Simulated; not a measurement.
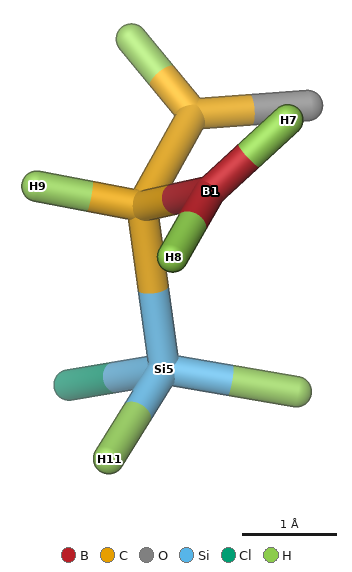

This is the input geometry for a relaxation of C₂H₆BClOSi (coarse preliminary run). Style: stick. Shown from a free direction.

The start comes from a force field.

These are results of RKS PBE-D4/def2-SVP, not measurements.

Input
```yaml
crystal:
  periodic: [false, false, false]
  atoms:
    - {symbol: B, position_ang: [0.098800, -1.365400, 1.052100]}
    - {symbol: C, position_ang: [0.049100, 0.169000, 0.479200]}
    - {symbol: C, position_ang: [1.407400, 0.613900, 0.093800]}
    - {symbol: O, position_ang: [2.146200, 0.048200, -0.770000]}
    - {symbol: Si, position_ang: [-1.101200, 0.291900, -1.008300]}
    - {symbol: Cl, position_ang: [-1.180900, 2.298800, -1.658100]}
    - {symbol: H, position_ang: [1.072800, -1.954400, 1.085600]}
    - {symbol: H, position_ang: [-0.917300, -1.783600, 1.425200]}
    - {symbol: H, position_ang: [-0.329100, 0.856400, 1.320900]}
    - {symbol: H, position_ang: [1.892500, 1.456900, 0.645100]}
    - {symbol: H, position_ang: [-2.462100, -0.130100, -0.570800]}
    - {symbol: H, position_ang: [-0.599300, -0.556800, -2.060900]}
basis:
  gaussian: {orbitals: def2-SVP}
hamiltonian: {xc: pbe, dispersion: d4}
relax: {f_tol: 0.03, max_steps: 200}
```

Command:
```bash
dft run in.yaml --threads 4 --pin off --events-out ev --progress --plain --max-ram 10444MiB
```

### Where does the relaxation end?

The atom that moves furthest after the best rigid fit is H7 (0.50 Å). Largest moves by element: H 0.50 Å, Cl 0.21 Å, O 0.14 Å, C 0.11 Å, Si 0.09 Å, B 0.08 Å. Among the contacts that change: B1–C2 1.639 → 1.556 Å, B1–H7 1.139 → 1.213 Å, B1–H8 1.160 → 1.217 Å, C3–O4 1.270 → 1.214 Å. Bond angles that change, for instance: Si5–C2–H9 109.7° → 101.7°, B1–C2–Si5 110.8° → 103.3°, O4–C3–H10 114.8° → 121.4°. Among other motions, groups turn about B1–C2 by about 25°. Over 10 geometry steps the energy falls by 10.7 kcal/mol. Largest force component: 3.1 eV/Å at the start, 0.025 eV/Å at the end. Cost: 22 s on 4 threads of Arm Neoverse V1, with other jobs on the host.

Step by step:

```json
{"step": "0", "E − E(0), kcal/mol": "0.00", "largest force component, eV/Å": "3.0920"}
{"step": "1", "E − E(0), kcal/mol": "-5.29", "largest force component, eV/Å": "2.6516"}
{"step": "2", "E − E(0), kcal/mol": "-8.38", "largest force component, eV/Å": "1.7068"}
{"step": "3", "E − E(0), kcal/mol": "-9.87", "largest force component, eV/Å": "0.6312"}
{"step": "4", "E − E(0), kcal/mol": "-10.20", "largest force component, eV/Å": "0.2560"}
{"step": "5", "E − E(0), kcal/mol": "-10.40", "largest force component, eV/Å": "0.1440"}
{"step": "6", "E − E(0), kcal/mol": "-10.49", "largest force component, eV/Å": "0.2023"}
{"step": "7", "E − E(0), kcal/mol": "-10.62", "largest force component, eV/Å": "0.0515"}
{"step": "8", "E − E(0), kcal/mol": "-10.63", "largest force component, eV/Å": "0.0579"}
{"step": "9", "E − E(0), kcal/mol": "-10.64", "largest force component, eV/Å": "0.0648"}
{"step": "10", "E − E(0), kcal/mol": "-10.65", "largest force component, eV/Å": "0.0250"}
```

The structure at the end:

```xyz
12

B     0.0527   -1.3370    0.9915
C     0.1127    0.1578    0.5652
C     1.4675    0.6800    0.1305
O     2.1996    0.1204   -0.6592
Si   -1.0642    0.2331   -0.9544
Cl   -1.0029    2.1868   -1.6761
H     0.9171   -2.1113    0.6369
H    -0.8869   -1.7327    1.6556
H    -0.4006    0.8363    1.2832
H     1.7598    1.6624    0.6105
H    -2.4634   -0.0609   -0.5094
H    -0.6146   -0.6900   -2.0405
```

After the run, drawn alike:

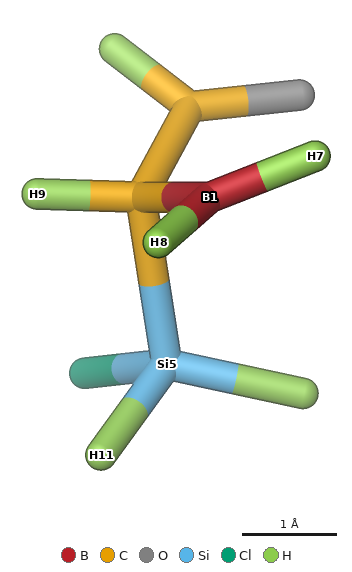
